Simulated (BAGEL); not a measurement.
# CH4BFO (SMILES COBF) at 4 levels

Wanted: a comparison of 4 runs (B3LYP/6-31G*, B3LYP/6-311+G**, PBE0/6-311+G**, RI-MP2/6-311+G**) of CH4BFO. 

The calculation is run with BAGEL 1.2.2.

5 further runs of the same task are left out: 3 that didn't finish, 2 set aside as unsound or not needed.

## 1. Starting point

The species is CH4BFO (8 atoms), meant as a singlet with charge 0. As SMILES, `COBF`. The shape is that of a PBE0-D4/def2-TZVP optimisation. This is one conformer, not always the lowest.

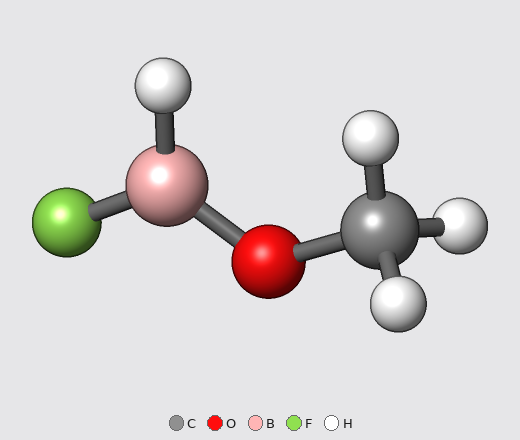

The structure, seen from a chosen angle (carbon grey, oxygen red, boron pink, fluorine green, hydrogen white).

## 2. The energy at B3LYP/6-31G(d) (density fitting with qzvpp-jkfit, spherical functions) (run 1)

Input file job.json:

```json
{ "bagel" : [

{
  "title" : "molecule",
  "basis" : "6-31gs.json",
  "df_basis" : "qzvpp-jkfit",
  "angstrom" : true,
  "geometry" : [
    { "atom" : "C", "xyz" : [   -0.192200,    1.053800,   -0.054400 ] },
    { "atom" : "O", "xyz" : [    0.124300,   -0.158000,   -0.708000 ] },
    { "atom" : "B", "xyz" : [    0.270900,   -1.305800,   -0.034500 ] },
    { "atom" : "F", "xyz" : [    0.567600,   -2.393000,   -0.730600 ] },
    { "atom" : "H", "xyz" : [   -0.296900,    0.914100,    1.025000 ] },
    { "atom" : "H", "xyz" : [   -1.128700,    1.440000,   -0.460100 ] },
    { "atom" : "H", "xyz" : [    0.601100,    1.777800,   -0.248400 ] },
    { "atom" : "H", "xyz" : [    0.145900,   -1.386100,    1.155100 ] }
  ]
},
{ "title" : "ks", "xc_func" : "b3lyp", "charge" : 0 },
{ "title" : "print", "file" : "orbitals.molden", "orbitals" : true }

]}
```

The basis set 6-31G* is read from a file made from the Basis Set Exchange's data (not shown).

Run with:

```bash
BAGEL_NUM_THREADS=1 BAGEL job.json > job.out
```

What it wrote:

```text
* using 1 threads per process

  ===============================================================
  ===============================================================

  *** Geometry ***

  { "atom" : "C", "xyz" : [     -0.363205,      1.991393,     -0.102801 ] },
  { "atom" : "O", "xyz" : [      0.234893,     -0.298577,     -1.337926 ] },
  { "atom" : "B", "xyz" : [      0.511927,     -2.467604,     -0.065196 ] },
  { "atom" : "F", "xyz" : [      1.072609,     -4.522115,     -1.380634 ] },
  { "atom" : "H", "xyz" : [     -0.561060,      1.727399,      1.936969 ] },
  { "atom" : "H", "xyz" : [     -2.132934,      2.721206,     -0.869463 ] },
  { "atom" : "H", "xyz" : [      1.135914,      3.359555,     -0.469408 ] },
  { "atom" : "H", "xyz" : [      0.275711,     -2.619349,      2.182823 ] },

  Number of auxiliary basis functions:      376

  Since a DF basis is specified, we compute 2- and 3-index integrals:
    o Being stored without compression. Storage requirement is 0.012 GB

  Number of basis functions:       64
  Number of electrons      :       32

    * METHOD: MOLECULE                             0.12

  *** Kohn-Sham DFT ***

    * Removing 14146 points whose weight is below 1.00e-10
    * Grid points: 105102

  === Nuclear Repulsion ===
   113.0612883625

       - DIIS with orbital gradients will be used.

  === KS iteration (b3lyp / 6-31gs.json) ===
      0       -209.64556303          0.15554487           0.23
      1       -165.67188182          0.19504233           0.22
      2       -201.60099353          0.19318398           0.22
      3       -225.35456578          0.13332195           0.22
      4       -238.54922022          0.08214641           0.22
      5       -235.34200373          0.12125720           0.22
      6       -237.61323598          0.08868153           0.22
      7       -230.76320548          0.15088207           0.22
      8       -240.44631386          0.01695643           0.22
      9       -240.41757374          0.02059494           0.22
     10       -240.52154578          0.00148257           0.22
     11       -240.52209962          0.00053550           0.22
     12       -240.52217525          0.00022693           0.22
     13       -240.52218634          0.00006530           0.22
     14       -240.52218742          0.00000397           0.22
     15       -240.52218742          0.00000125           0.22
     16       -240.52218742          0.00000073           0.22
     17       -240.52218742          0.00000010           0.22
     18       -240.52218742          0.00000005           0.22
     19       -240.52218742          0.00000001           0.22
    * SCF iteration converged.

    * Permanent dipole moment:
           (    0.209828,    -0.789060,    -0.457987) a.u.

    * METHOD: KS                                   4.79

    * METHOD: PRINT                                0.01

  ===============================================================
```

Wall time 5.1 s (1 thread of Arm Neoverse V2, shared host); peak memory 0.32 GiB.

## 3. The energy at B3LYP/6-311+G(d,p) (density fitting with qzvpp-jkfit) (run 2)

Input file calc.json:

```json
{ "bagel" : [

{
  "title" : "molecule",
  "basis" : "6-311+gss.json",
  "df_basis" : "qzvpp-jkfit",
  "angstrom" : "true",
  "geometry" : [
    { "atom" : "C", "xyz" : [   -0.192200,    1.053800,   -0.054400 ] },
    { "atom" : "O", "xyz" : [    0.124300,   -0.158000,   -0.708000 ] },
    { "atom" : "B", "xyz" : [    0.270900,   -1.305800,   -0.034500 ] },
    { "atom" : "F", "xyz" : [    0.567600,   -2.393000,   -0.730600 ] },
    { "atom" : "H", "xyz" : [   -0.296900,    0.914100,    1.025000 ] },
    { "atom" : "H", "xyz" : [   -1.128700,    1.440000,   -0.460100 ] },
    { "atom" : "H", "xyz" : [    0.601100,    1.777800,   -0.248400 ] },
    { "atom" : "H", "xyz" : [    0.145900,   -1.386100,    1.155100 ] }
  ]
},
{
  "title" : "ks",
  "xc_func" : "b3lyp"
},
{
  "title" : "print",
  "file" : "orbitals.molden",
  "orbitals" : "true"
}

]}
```

The basis set 6-311+G** is read from a file made from the Basis Set Exchange's data (not shown).

Run with:

```bash
BAGEL_NUM_THREADS=1 BAGEL calc.json > calc.out
```

What it wrote:

```text
* using 1 threads per process

  ===============================================================
  ===============================================================

  *** Geometry ***

  { "atom" : "C", "xyz" : [     -0.363205,      1.991393,     -0.102801 ] },
  { "atom" : "O", "xyz" : [      0.234893,     -0.298577,     -1.337926 ] },
  { "atom" : "B", "xyz" : [      0.511927,     -2.467604,     -0.065196 ] },
  { "atom" : "F", "xyz" : [      1.072609,     -4.522115,     -1.380634 ] },
  { "atom" : "H", "xyz" : [     -0.561060,      1.727399,      1.936969 ] },
  { "atom" : "H", "xyz" : [     -2.132934,      2.721206,     -0.869463 ] },
  { "atom" : "H", "xyz" : [      1.135914,      3.359555,     -0.469408 ] },
  { "atom" : "H", "xyz" : [      0.275711,     -2.619349,      2.182823 ] },

  Number of auxiliary basis functions:      376

  Since a DF basis is specified, we compute 2- and 3-index integrals:
    o Being stored without compression. Storage requirement is 0.038 GB

  Number of basis functions:      112
  Number of electrons      :       32

    * METHOD: MOLECULE                             0.16

  *** Kohn-Sham DFT ***

    * Removing 14146 points whose weight is below 1.00e-10
    * Grid points: 105102

  === Nuclear Repulsion ===
   113.0612883625

       - DIIS with orbital gradients will be used.

  === KS iteration (b3lyp / 6-311+gss.json) ===
      0       -191.87155690          0.20967489           0.38
      1       -164.72261834          0.17196370           0.38
      2       -198.96919172          0.19853333           0.38
      3       -221.81275802          0.12865280           0.38
      4       -237.63376479          0.08862072           0.38
      5       -232.95493342          0.10309546           0.38
      6       -237.00233831          0.08861289           0.38
      7       -208.02474541          0.16596695           0.39
      8       -240.52777868          0.01310815           0.39
      9       -240.48741335          0.01981956           0.39
     10       -240.60022007          0.00369781           0.38
     11       -240.60432295          0.00111948           0.39
     12       -240.60467993          0.00023148           0.39
     13       -240.60469990          0.00005504           0.39
     14       -240.60470116          0.00001704           0.39
     15       -240.60470124          0.00000794           0.39
     16       -240.60470126          0.00000120           0.39
     17       -240.60470126          0.00000047           0.39
     18       -240.60470126          0.00000019           0.39
     19       -240.60470126          0.00000003           0.39
     20       -240.60470126          0.00000001           0.39
    * SCF iteration converged.

    * Permanent dipole moment:
           (    0.240947,    -0.879282,    -0.570803) a.u.

    * METHOD: KS                                   8.61

    * METHOD: PRINT                                0.02

  ===============================================================
```

Run time: 9 s. Hardware: 1 thread of Arm Neoverse V2, shared host; peak memory 0.53 GiB.

Run 3 isn't shown in full; the table further down has it.

## 4. A single-point energy at RI-MP2/6-311+G(d,p) (density fitting with qzvpp-jkfit) (run 4)

Input file input.json:

```json
{ "bagel": [

{
  "title": "molecule",
  "basis": "6-311+gss.json",
  "df_basis": "qzvpp-jkfit",
  "angstrom": "true",
  "geometry": [
    { "atom": "C", "xyz": [      -0.192200,       1.053800,      -0.054400 ] },
    { "atom": "O", "xyz": [       0.124300,      -0.158000,      -0.708000 ] },
    { "atom": "B", "xyz": [       0.270900,      -1.305800,      -0.034500 ] },
    { "atom": "F", "xyz": [       0.567600,      -2.393000,      -0.730600 ] },
    { "atom": "H", "xyz": [      -0.296900,       0.914100,       1.025000 ] },
    { "atom": "H", "xyz": [      -1.128700,       1.440000,      -0.460100 ] },
    { "atom": "H", "xyz": [       0.601100,       1.777800,      -0.248400 ] },
    { "atom": "H", "xyz": [       0.145900,      -1.386100,       1.155100 ] }
  ]
},

{
  "title": "hf"
},

{
  "title": "mp2",
  "ncore": 4
}

]}
```

The basis set 6-311+G** is read from a file made from the Basis Set Exchange's data (not shown).

Run with:

```bash
BAGEL_NUM_THREADS=1 BAGEL input.json > input.out
```

What it wrote:

```text
* using 1 threads per process

  ===============================================================
  ===============================================================

  *** Geometry ***

  { "atom" : "C", "xyz" : [     -0.363205,      1.991393,     -0.102801 ] },
  { "atom" : "O", "xyz" : [      0.234893,     -0.298577,     -1.337926 ] },
  { "atom" : "B", "xyz" : [      0.511927,     -2.467604,     -0.065196 ] },
  { "atom" : "F", "xyz" : [      1.072609,     -4.522115,     -1.380634 ] },
  { "atom" : "H", "xyz" : [     -0.561060,      1.727399,      1.936969 ] },
  { "atom" : "H", "xyz" : [     -2.132934,      2.721206,     -0.869463 ] },
  { "atom" : "H", "xyz" : [      1.135914,      3.359555,     -0.469408 ] },
  { "atom" : "H", "xyz" : [      0.275711,     -2.619349,      2.182823 ] },

  Number of auxiliary basis functions:      376

  Since a DF basis is specified, we compute 2- and 3-index integrals:
    o Being stored without compression. Storage requirement is 0.038 GB

  Number of basis functions:      112
  Number of electrons      :       32

    * METHOD: MOLECULE                             0.16

  *** RHF ***

  === Nuclear Repulsion ===
   113.0612883625

      * DIIS with orbital gradients will be used.

  === RHF iteration (6-311+gss.json) ===
      0       -239.00595665          0.03029520           0.05
      1       -239.22110223          0.02049052           0.05
      2       -239.34763574          0.00195177           0.05
      3       -239.34964855          0.00070265           0.05
      4       -239.34982436          0.00012840           0.05
      5       -239.34983236          0.00004682           0.05
      6       -239.34983333          0.00001458           0.05
      7       -239.34983347          0.00000271           0.05
      8       -239.34983347          0.00000133           0.05
      9       -239.34983347          0.00000045           0.05
     10       -239.34983347          0.00000015           0.05
     11       -239.34983347          0.00000006           0.05
     12       -239.34983347          0.00000003           0.05
     13       -239.34983347          0.00000001           0.05
    * SCF iteration converged.

    * Permanent dipole moment:
           (    0.259934,    -0.901018,    -0.694294) a.u.

    * METHOD: HF                                   0.88

  *** RHF ***

  === Nuclear Repulsion ===
   113.0612883625

      * DIIS with orbital gradients will be used.

  === RHF iteration (6-311+gss.json) ===
      0       -239.34983347          0.00000000           0.05
    * SCF iteration converged.

    * Permanent dipole moment:
           (    0.259934,    -0.901018,    -0.694294) a.u.

  === DF-MP2 calculation ===

    * freezing 4 orbitals
    * 3-index integral transformation done
    * assembly done

      MP2 correlation energy:   -0.6445748253      0.06

      MP2 total energy:       -239.9944082995

    * METHOD: MP2                                  0.18

  ===============================================================
```

Wall time 1.4 s (1 thread of Arm Neoverse V2, shared host); peak memory 0.12 GiB.

## 5. The series

```tsv
run	level	frozen core orbitals	energy (Eh)	dipole moment (D)	HOMO energy (eV)	LUMO energy (eV)	wall time
1	B3LYP/6-31G* (density fitting with qzvpp-jkfit, spherical functions)	–	-240.522187	2.38	-8.73	0.90	5.1 s
2	B3LYP/6-311+G** (density fitting with qzvpp-jkfit)	–	-240.604701	2.73	-9.12	-0.18	9 s
3	PBE0/6-311+G** (density fitting with qzvpp-jkfit)	–	-240.329686	2.72	-9.36	0.08	9 s
4	RI-MP2/6-311+G** (density fitting with qzvpp-jkfit)	4	-239.994408	–	–	–	1.4 s
```

## 6. Outcome

| quantity | value |
| --- | --- |
| run 4: total energy | -239.99441 Eh |
| run 4: correlation energy (4 core orbitals frozen) | -644.6 mEh |

**Reading.** Over runs 1, 2, 3 the dipole moment (its size) runs from 2.38 D (B3LYP/6-31G*) to 2.73 D (B3LYP/6-311+G**). Over runs 1, 2, 3 the HOMO–LUMO gap runs from 8.93 eV (B3LYP/6-311+G**) to 9.63 eV (B3LYP/6-31G*). Totals of different functionals can't be ranked against each other. All runs together took 25 s, the longest 9 s.
